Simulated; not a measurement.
**Geometry relaxation, with input and output: SrTiO$_{3}$**

The run: geometry relaxation of SrTiO$_{3}$ (Pm-3m, 5 atoms in the cell). Method and program: DFT, r2SCAN+rVV10, plane waves, PAW, no spin polarisation.

The structure was built on a prototype by a generator; it need not be a known phase. The geometry comes from this level: PBEsol.

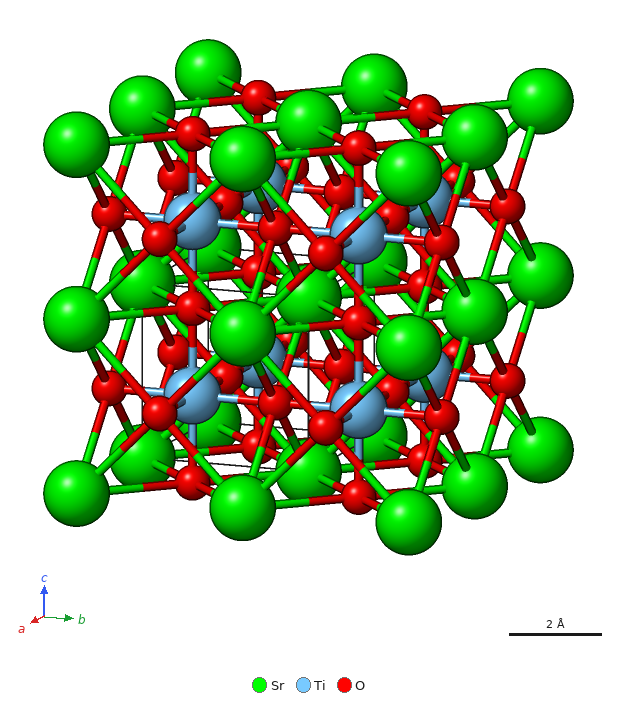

The starting structure (ball-and-stick view of the cell of the calculation, repeated 2 × 2 × 2, seen slightly off an axis). An atom can appear more than once, as a periodic image.

Input
```yaml
crystal:
  lattice:
    - [3.8911085197, 0.0, 0.0]
    - [0.0, 3.8911085197, 0.0]
    - [0.0, 0.0, 3.8911085197]
  atoms:
    - { symbol: Sr, position: [0.0, 0.0, 0.0] }
    - { symbol: Ti, position: [0.5, 0.5, 0.5] }
    - { symbol: O, position: [0.5, 0.5, 0.0] }
    - { symbol: O, position: [0.5, 0.0, 0.5] }
    - { symbol: O, position: [0.0, 0.5, 0.5] }
kpoints:
  mp_grid: { grid: [6, 6, 6] }
hamiltonian:
  xc: r2scan
  dispersion: rvv10
scf:
  occupations: { method: fermi_dirac, width: 0.03 }
relax:
  f_tol: 0.01
  cell: {}
  max_steps: 120
```

Machine: 2 threads of Arm Neoverse V2, 24 GiB of memory available, shared host.

Run as:
```bash
dft run input.yaml --threads 2 --pin off --max-ram 2211MiB --backend cpu --events-out ev --progress --plain --runs-dir out
```

Output
```
Engine: dft, aarch64-unknown-linux-gnu
Pseudopotentials: kind: paw
Pseudopotential: Sr, paw, valence charge 10, recommended cutoff 500 eV (meta_gga), Sr.paw
Pseudopotential: Ti, paw, valence charge 12, recommended cutoff 500 eV (meta_gga), Ti.paw
Pseudopotential: O, paw, valence charge 6, recommended cutoff 500 eV (meta_gga), O.paw
Functional definition: r2SCAN+rVV10
  parameter k0 = 0.174
  parameter k1 = 0.065
  parameter a1 = 4.9479
  exchange = r2scan_x(k0 = k0, k1 = k1, a1 = a1)
  correlation = r2scan_c + rvv10(11.95, 0.0093)
Crystal: 5 atoms, lattice volume = 58.914 Å³
Basis set: ecut = 500 eV, 1503 PW (Γ), exchange–correlation on 128×128×128 points (64 copies of the dense FFT grid, shifted against one another)
Bands: 25, of which v1, the nominal top of the filled ones, is band 20 counted from 1 (19 counted from 0)
Symmetry: 48 space group operations
Space group: Pm-3m (ITA 221), of the structure as read, at distance tolerance 3.9e-5 Å
k-points: 20 of 216
Non-local potential: Sr, projectors of the file, l = 0: 3, l = 1: 2, l = 2: 2
Non-local potential: Ti, projectors of the file, l = 0: 3, l = 1: 2, l = 2: 3, l = 3: 1
Non-local potential: O, projectors of the file, l = 0: 2, l = 1: 2, l = 2: 1
PAW form: soft (Blöchl's): semilocal exchange-correlation on the pseudo side does not see the compensation charge
rVV10 density: all electrons in the spheres
PAW frozen core: Sr, regenerated for the run's functional (the file was generated under x = pbe(κ = 0.804, μ = 0.2195149727645171), c = pbe(β = 0.06672455060314922))
PAW frozen core: Ti, regenerated for the run's functional (the file was generated under x = pbe(κ = 0.804, μ = 0.2195149727645171), c = pbe(β = 0.06672455060314922))
PAW frozen core: O, regenerated for the run's functional (the file was generated under x = pbe(κ = 0.804, μ = 0.2195149727645171), c = pbe(β = 0.06672455060314922))
PAW one-centre angular grid: Sr, 302 points (default); XC on 160 Gauss nodes
PAW one-centre angular grid: Ti, 590 points (default); XC on 160 Gauss nodes
PAW one-centre angular grid: O, 302 points (default); XC on 160 Gauss nodes
Initial density: superposition of atomic densities (neutral atoms: chi_scale 0, normalization atom), corrected by the library's trained network
Initial wavefunctions: pseudopotential atomic-orbital guess
Functional: x = r2scan, c = r2scan + rvv10(b = 11.95, C = 0.0093); τ floored in thin density (d = 2e-4 eV/Å³)
SCF iter   1: F=—  HF=-7771.709335 eV  |F-HF|=—  |Δ(HF+E_count)|=         —  Δρ=1.89e-2  dr2=2.58e-1  dr2_τ=2.44e-1  ethr=1.77e-3  ⟨swp⟩=7.6  Hψ=2678  notcnv=0
preconditioner: auto → Resta (q_TF=auto, 2.558 Å⁻¹)  ε∞=4.9  [insulator: Δε(μ)=2.743 eV  Ē_g=13.456 eV  σ=0.030 eV  W_gap=1.00  n_scr=18 (ndim 8)  ℏωp=26.5 eV  f_vac=0.000  D(μ)=0.00/eV (n_scr^D=0)  ε∞_Penn≈4.9]
SCF iter   2: F=—  HF=-7771.823447 eV  |F-HF|=—  |Δ(HF+E_count)|=   1.14e-1  Δρ=8.30e-3  dr2=1.66e-2  dr2_τ=1.12e-2  ethr=6.44e-4  ⟨swp⟩=2.8  Hψ=1151  notcnv=0  defer=20
SCF iter   3: F=—  HF=-7771.821874 eV  |F-HF|=—  |Δ(HF+E_count)|=   1.57e-3  Δρ=3.25e-3  dr2=3.35e-3  dr2_τ=3.43e-4  ethr=4.14e-5  ⟨swp⟩=2.0  Hψ=855  notcnv=0  defer=20
SCF iter   4: F=—  HF=-7771.821649 eV  |F-HF|=—  |Δ(HF+E_count)|=   2.25e-4  Δρ=1.12e-3  dr2=3.34e-4  dr2_τ=8.28e-5  ethr=8.37e-6  ⟨swp⟩=2.0  Hψ=729  notcnv=0  defer=20
SCF iter   5: F=—  HF=-7771.821635 eV  |F-HF|=—  |Δ(HF+E_count)|=   1.34e-5  Δρ=1.92e-4  dr2=1.29e-5  dr2_τ=1.63e-6  ethr=8.35e-7  ⟨swp⟩=2.9  Hψ=877  notcnv=0  defer=20
SCF iter   6: F=—  HF=-7771.821639 eV  |F-HF|=—  |Δ(HF+E_count)|=   3.78e-6  Δρ=3.62e-5  dr2=7.67e-7  dr2_τ=2.16e-7  ethr=3.21e-8  ⟨swp⟩=2.1  Hψ=751  notcnv=0  defer=20
SCF iter   7: F=-7771.821639 eV  HF=-7771.821639 eV  |F-HF|=1.09e-9  |Δ(HF+E_count)|=   8.56e-9  Δρ=7.83e-6  dr2=2.91e-8  dr2_τ=4.85e-9  ethr=2.50e-10  ⟨swp⟩=5.1  Hψ=1950  notcnv=0
SCF 1 converged in 7 iterations: F = -7771.821639 eV  dr2 = 2.91e-8
  greatest PAW one-centre occupation: 1.000 electrons in one spin orbital (limit 2), on the Ti atom at site 1 (counted from 0), in its partial waves of l = 1
relax step   1: F+E_penalty+E_count = -7771.82163928 eV  Δ(F+E_penalty+E_count) = +0.000e0 eV  max|allowed force component| = 1.772e-29 eV/Å  Δτ_max = 0.0000 Å  P = +0.887 GPa  Ω = 58.914 Å³  (7 SCF iters, dr2 threshold 1.00e-7 eV, accepted)
Crystal: 5 atoms, lattice volume = 59.165 Å³
rVV10 density: all electrons in the spheres
Initial density: handed on by an earlier stage of this run
Initial wavefunctions: those handed on with the density
iter 1 solved again at ethr=3.44e-7 eV; its pass at ethr=3.10e-3 eV (dr2=1.38e-4 eV) is discarded
SCF iter   1: F=—  HF=-7771.821711 eV  |F-HF|=—  |Δ(HF+E_count)|=         —  Δρ=4.93e-4  dr2=1.08e-4  dr2_τ=5.87e-4  ethr=3.44e-7  ⟨swp⟩=2.0  Hψ=2668  notcnv=0
preconditioner: auto → Resta (q_TF=auto, 2.556 Å⁻¹)  ε∞=5.1  [insulator: Δε(μ)=2.268 eV  Ē_g=13.012 eV  σ=0.030 eV  W_gap=1.00  n_scr=18 (ndim 8)  ℏωp=26.4 eV  f_vac=0.000  D(μ)=0.00/eV (n_scr^D=0)  ε∞_Penn≈5.1]
SCF iter   2: F=—  HF=-7771.822256 eV  |F-HF|=—  |Δ(HF+E_count)|=   5.45e-4  Δρ=1.76e-4  dr2=1.24e-5  dr2_τ=3.53e-6  ethr=2.70e-7  ⟨swp⟩=2.0  Hψ=885  notcnv=0
SCF iter   3: F=—  HF=-7771.822258 eV  |F-HF|=—  |Δ(HF+E_count)|=   1.12e-6  Δρ=9.05e-5  dr2=3.12e-6  dr2_τ=2.85e-7  ethr=3.09e-8  ⟨swp⟩=2.2  Hψ=864  notcnv=0
SCF iter   4: F=-7771.822258 eV  HF=-7771.822258 eV  |F-HF|=9.54e-8  |Δ(HF+E_count)|=   4.11e-7  Δρ=2.72e-5  dr2=3.08e-7  dr2_τ=4.23e-8  ethr=1.25e-9  ⟨swp⟩=3.1  Hψ=1981  notcnv=0
SCF 2 converged in 4 iterations: F = -7771.822258 eV  dr2 = 3.08e-7
relax step   2: F+E_penalty+E_count = -7771.82225788 eV  Δ(F+E_penalty+E_count) = -6.186e-4 eV  max|allowed force component| = 4.602e-30 eV/Å  Δτ_max = 0.0000 Å  P = +0.057 GPa  Ω = 59.165 Å³  energy of the carried Pulay correction = -1.163e-4 eV  (4 SCF iters, dr2 threshold 5.00e-7 eV, accepted)
Crystal: 5 atoms, lattice volume = 59.182 Å³
rVV10 density: all electrons in the spheres
iter 1 solved again at ethr=1.92e-9 eV; its pass at ethr=3.10e-3 eV (dr2=7.66e-7 eV) is discarded
SCF iter   1: F=—  HF=-7771.822250 eV  |F-HF|=—  |Δ(HF+E_count)|=         —  Δρ=3.59e-5  dr2=6.10e-7  dr2_τ=2.73e-6  ethr=1.92e-9  ⟨swp⟩=2.0  Hψ=2606  notcnv=0
preconditioner: auto → Resta (q_TF=auto, 2.556 Å⁻¹)  ε∞=5.1  [insulator: Δε(μ)=2.272 eV  Ē_g=13.014 eV  σ=0.030 eV  W_gap=1.00  n_scr=18 (ndim 8)  ℏωp=26.4 eV  f_vac=0.000  D(μ)=0.00/eV (n_scr^D=0)  ε∞_Penn≈5.1]
SCF iter   2: F=—  HF=-7771.822253 eV  |F-HF|=—  |Δ(HF+E_count)|=   2.68e-6  Δρ=2.22e-5  dr2=2.16e-7  dr2_τ=1.52e-8  ethr=1.52e-9  ⟨swp⟩=2.0  Hψ=800  notcnv=0
SCF iter   3: F=—  HF=-7771.822253 eV  |F-HF|=—  |Δ(HF+E_count)|=   4.32e-8  Δρ=6.85e-6  dr2=2.64e-8  dr2_τ=2.32e-9  ethr=5.40e-10  ⟨swp⟩=2.0  Hψ=780  notcnv=0
SCF iter   4: F=—  HF=-7771.822253 eV  |F-HF|=—  |Δ(HF+E_count)|=   2.11e-9  Δρ=5.63e-6  dr2=1.63e-8  dr2_τ=2.35e-9  ethr=2.01e-11  ⟨swp⟩=5.0  Hψ=1901  notcnv=0
SCF iter   5: F=-7771.822253 eV  HF=-7771.822253 eV  |F-HF|=4.93e-10  |Δ(HF+E_count)|=   2.41e-9  Δρ=1.54e-6  dr2=9.83e-10  dr2_τ=5.46e-11  ethr=2.01e-11  ⟨swp⟩=3.0  Hψ=1904  notcnv=0
SCF 3 converged in 5 iterations: F = -7771.822253 eV  dr2 = 9.83e-10
relax step   3: F+E_penalty+E_count = -7771.82225319 eV  Δ(F+E_penalty+E_count) = +4.693e-6 eV  max|allowed force component| = 9.703e-30 eV/Å  Δτ_max = 0.0000 Å  P = +0.001 GPa  Ω = 59.182 Å³  energy of the carried Pulay correction = -1.243e-4 eV  (5 SCF iters, dr2 threshold 8.05e-9 eV, accepted)
rVV10 density: all electrons in the spheres
Initial wavefunctions: pseudopotential atomic-orbital guess (no wavefunctions were taken with the density)
iter 1 solved again at ethr=2.67e-7 eV; its pass at ethr=3.10e-3 eV (dr2=1.07e-4 eV) is discarded
SCF iter   1: F=—  HF=-7771.822398 eV  |F-HF|=—  |Δ(HF+E_count)|=         —  Δρ=1.56e-5  dr2=1.86e-8  dr2_τ=5.99e-8  ethr=2.67e-7  ⟨swp⟩=3.9  Hψ=4124  notcnv=0
eigensolver tolerance schedule: the retry pair's looser diagonalisation over-reported the residual by 5742.59 of it (diagonalisation noise at 0.98 of the residual, at the tolerance the schedule requests for it); recorded, not acted on — ethr = c·dr2/N_el stays at c = 1.0e-1
preconditioner: auto → Resta (q_TF=auto, 2.556 Å⁻¹)  ε∞=5.1  [insulator: Δε(μ)=2.271 eV  Ē_g=13.014 eV  σ=0.030 eV  W_gap=1.00  n_scr=18 (ndim 8)  ℏωp=26.4 eV  f_vac=0.000  D(μ)=0.00/eV (n_scr^D=0)  ε∞_Penn≈5.1]
SCF iter   2: F=—  HF=-7771.822389 eV  |F-HF|=—  |Δ(HF+E_count)|=   8.50e-6  Δρ=8.59e-6  dr2=8.67e-9  dr2_τ=1.04e-8  ethr=4.64e-11  ⟨swp⟩=3.7  Hψ=1246  notcnv=0
SCF iter   3: F=—  HF=-7771.822389 eV  |F-HF|=—  |Δ(HF+E_count)|=   1.35e-8  Δρ=4.57e-6  dr2=1.66e-9  dr2_τ=2.95e-9  ethr=2.17e-11  ⟨swp⟩=2.0  Hψ=755  notcnv=0
SCF iter   4: F=—  HF=-7771.822389 eV  |F-HF|=—  |Δ(HF+E_count)|=   4.97e-9  Δρ=1.92e-6  dr2=2.90e-10  dr2_τ=4.62e-10  ethr=4.15e-12  ⟨swp⟩=2.9  Hψ=927  notcnv=0
SCF iter   5: F=—  HF=-7771.822389 eV  |F-HF|=—  |Δ(HF+E_count)|=  9.66e-10  Δρ=4.98e-7  dr2=5.56e-11  dr2_τ=1.63e-11  ethr=1.00e-12  ⟨swp⟩=2.3  Hψ=891  notcnv=0
SCF iter   6: F=-7771.822389 eV  HF=-7771.822389 eV  |F-HF|=2.73e-12  |Δ(HF+E_count)|=  2.09e-11  Δρ=1.29e-7  dr2=7.62e-12  dr2_τ=5.40e-13  ethr=1.00e-12  ⟨swp⟩=4.5  Hψ=1726  notcnv=0
SCF 4 converged in 6 iterations: F = -7771.822389 eV  dr2 = 7.62e-12
relax step   4: F+E_penalty+E_count = -7771.82238919 eV  Δ(F+E_penalty+E_count) = -1.360e-4 eV  max|allowed force component| = 5.022e-30 eV/Å  Δτ_max = 0.0000 Å  P = -0.000 GPa  Ω = 59.182 Å³  stress off target by 4.32e-4 GPa  SCF on the basis re-selected at this cell (its energy is not comparable with the rows above)  (6 SCF iters)
```

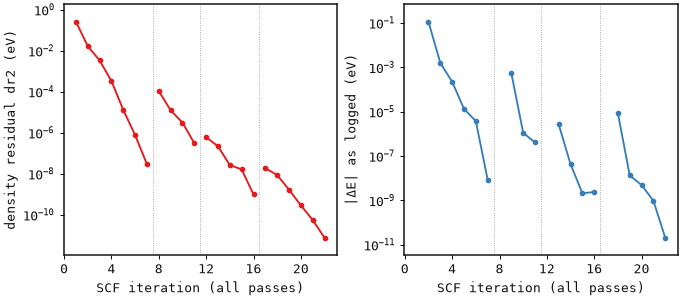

Convergence of the self-consistent field: density residual dr2 and size of the energy change against the SCF iteration. The dotted lines part the SCF passes of the relaxation: geometry steps, rejected trials and re-solves on a re-selected basis. The passes take 7, 4, 5 and 6 iterations.

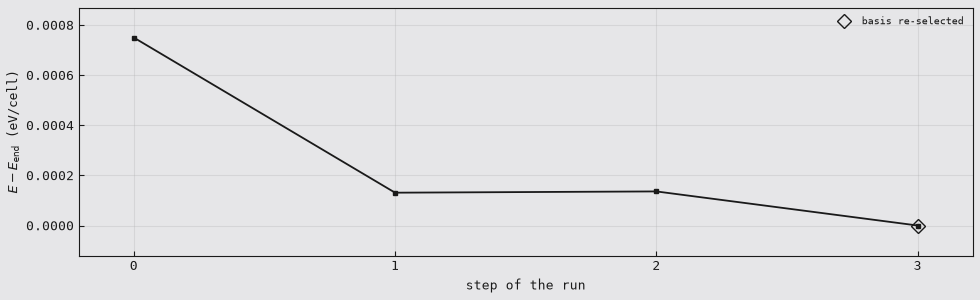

Progress of the relaxation, step by step (the first geometry is step 0 here and step 1 in the log). After 2 geometry steps the energy has fallen by 0.6 meV per cell of the calculation. All forces vanish by symmetry, so only the cell relaxes. Pressure: 0.89 GPa at the start and 0.00 GPa at the end. The atoms keep their places relative to the cell (all moves are under 0.005 Å). The volume changes by +0.5 %, with a = b = c 3.891 → 3.897 Å (+0.2 %). Among the contacts that change: Sr1–O3 2.751 → 2.756 Å. The space group stays Pm-3m (No. 221). A last SCF at the same geometry on a re-selected plane-wave basis shifts the energy by −0.1 meV per cell of the calculation. (Atoms are counted from 1 in the order of the input.)

```
basis re-selected at this cell: Δ(F+E_penalty+E_count) = -1.360e-4 eV, ΔP = -0.002 GPa vs the last step (what re-selecting the basis moved, of the pressure what is left beyond the Pulay correction that the steps carried, after the strain that the cell walked since its last selection, with what the two solves' SCF thresholds leave and, on support functions, any second-order correction that the steps lacked; it is no measure of the basis error at this ecutwfc). This SCF's stress stands 4.32e-4 GPa from its target on what of the cell is left free (relax.cell.stress_tol is 5.00e-2 GPa) and its largest allowed force component is 5.02e-30 eV/Å (relax.f_tol is 1.00e-2 eV/Å): within both
SCF converged after 6 iterations
Free energy (F): -7771.822389 eV
Harris-Foulkes:  -7771.822389 eV  (|F-HF|=2.73e-12)
Internal energy: -7771.822389 eV  (E = F + TS)
E sigma→0 (E₀):  -7771.822389 eV
Fermi energy:    10.875766 eV
--- Per-component energies (eV) ---
  E_band       = -238.092060
  E_kinetic    = 1051.938830
  E_local      = -2372.234908  (includes V_loc(G=0)·N_el)
  E_nonlocal   = 344.222499
  E_hartree    = 830.099108
  E_xc         = -478.807437
  E_vxc        = -633.702594  (∫ρ·V_xc dr)
  E_paw        = -4249.301481  (= ΣΔE_a)
  E_vpaw       = -327.576642  (= ΣTr[D̂ρ^β])
  E_aug_tail   = 0.002422  (compensation charges beyond the density's cutoff)
  E_vtau       = 39.059999  (kinetic-family band-sum trace: ∫τ·v_τ [+ j·A + Jᵃ·Aᵃ] dr)
  E_ewald      = -2897.246105
  E_core_change = -0.495316  (= ΣΔE_core)
  E_smearing   = -0.000000  (= −TS)
  E_closure    = 0.000000  (closes the sum)
  Σ components = -7771.822389   (vs F -7771.822389, Δ=0.00e0)
--- Forces (eV/Å), atoms counted from 1 ---
  atom   1  Sr    -0.00000000     0.00000000    -0.00000000
  atom   2  Ti    -0.00000000     0.00000000    -0.00000000
  atom   3  O      0.00000000     0.00000000    -0.00000000
  atom   4  O     -0.00000000    -0.00000000     0.00000000
  atom   5  O     -0.00000000     0.00000000    -0.00000000
  max |Σ_I F_I| component: 6.44e-30 eV/Å
--- Stress (GPa, compression-positive) ---
       -0.000432       0.000000      -0.000000
        0.000000      -0.000432       0.000000
       -0.000000       0.000000      -0.000432
  P = ⅓ Tr σ = -0.0004 GPa (-0.004 kbar)
--- Relaxed structure (3 steps of the walk, 3 accepted, 1 SCFs on fresh bases) ---
  F+E_penalty+E_count = -7771.82238919 eV   max|allowed force component| = 5.022e-30 eV/Å   (the final SCF, on the basis selected at the relaxed cell)
  cell:  # Å, volume = 59.1817 Å³
    - [3.896988671151847, -1.2839532962581572e-34, 8.024708101613482e-36]
    - [1.6049416203226965e-35, 3.896988671151847, -1.6049416203226965e-35]
    - [2.407412430484045e-35, -1.6049416203226965e-35, 3.896988671151847]
  atoms:
    - { symbol: Sr, position: [-2.3845566619327823e-37, -5.961391655265703e-38, -9.989358988725806e-38] }
    - { symbol: Ti, position: [0.5, 0.5, 0.5] }
    - { symbol: O, position: [0.5, 0.5, -3.222373866377967e-39] }
    - { symbol: O, position: [0.5, 3.7057299475256126e-38, 0.5] }
    - { symbol: O, position: [8.378172055986948e-38, 0.5, 0.5] }
```

Trajectory as extended XYZ (Å, eV, eV/Å), 4 frames, from step=1 to step=4
```
5
Lattice="3.8911 0.0000 0.0000 0.0000 3.8911 0.0000 0.0000 0.0000 3.8911" Properties=species:S:1:pos:R:3:forces:R:3 step=1 energy=-7771.82164 pressure_GPa=0.89
Sr    0.0000    0.0000    0.0000    0.0000   0.0000   0.0000
Ti    1.9456    1.9456    1.9456    0.0000   0.0000   0.0000
O     1.9456    1.9456    0.0000    0.0000   0.0000   0.0000
O     1.9456    0.0000    1.9456    0.0000   0.0000   0.0000
O     0.0000    1.9456    1.9456    0.0000   0.0000   0.0000
5
Lattice="3.8966 0.0000 0.0000 0.0000 3.8966 0.0000 0.0000 0.0000 3.8966" Properties=species:S:1:pos:R:3:forces:R:3 step=2 energy=-7771.82226 pressure_GPa=0.06
Sr    0.0000    0.0000    0.0000    0.0000   0.0000   0.0000
Ti    1.9483    1.9483    1.9483    0.0000   0.0000   0.0000
O     1.9483    1.9483    0.0000    0.0000   0.0000   0.0000
O     1.9483    0.0000    1.9483    0.0000   0.0000   0.0000
O     0.0000    1.9483    1.9483    0.0000   0.0000   0.0000
5
Lattice="3.8970 0.0000 0.0000 0.0000 3.8970 0.0000 0.0000 0.0000 3.8970" Properties=species:S:1:pos:R:3:forces:R:3 step=3 energy=-7771.82225 pressure_GPa=0.00
Sr    0.0000    0.0000    0.0000    0.0000   0.0000   0.0000
Ti    1.9485    1.9485    1.9485    0.0000   0.0000   0.0000
O     1.9485    1.9485    0.0000    0.0000   0.0000   0.0000
O     1.9485    0.0000    1.9485    0.0000   0.0000   0.0000
O     0.0000    1.9485    1.9485    0.0000   0.0000   0.0000
5
Lattice="3.8970 0.0000 0.0000 0.0000 3.8970 0.0000 0.0000 0.0000 3.8970" Properties=species:S:1:pos:R:3:forces:R:3 step=4 energy=-7771.82239 pressure_GPa=-0.00
Sr    0.0000    0.0000    0.0000    0.0000   0.0000   0.0000
Ti    1.9485    1.9485    1.9485    0.0000   0.0000   0.0000
O     1.9485    1.9485    0.0000    0.0000   0.0000   0.0000
O     1.9485    0.0000    1.9485    0.0000   0.0000   0.0000
O     0.0000    1.9485    1.9485    0.0000   0.0000   0.0000
```

Summary

- outcome: converged
- space group (tolerance 0.01 Å): Pm-3m (221)
- electrons treated: 40
- free energy: −7771.8224 eV
- Fermi energy: 10.876 eV
- pressure: 0.00 GPa
- final volume: 59.18 Å³
- largest force (length of the vector) at the end: under 0.001 eV/Å
- final cell: a = 3.897 Å, b = 3.897 Å, c = 3.897 Å, α = 90.00°, β = 90.00°, γ = 90.00°
- wall time: 12 s (CPU time 23 s)
- peak memory: 0.51 GiB
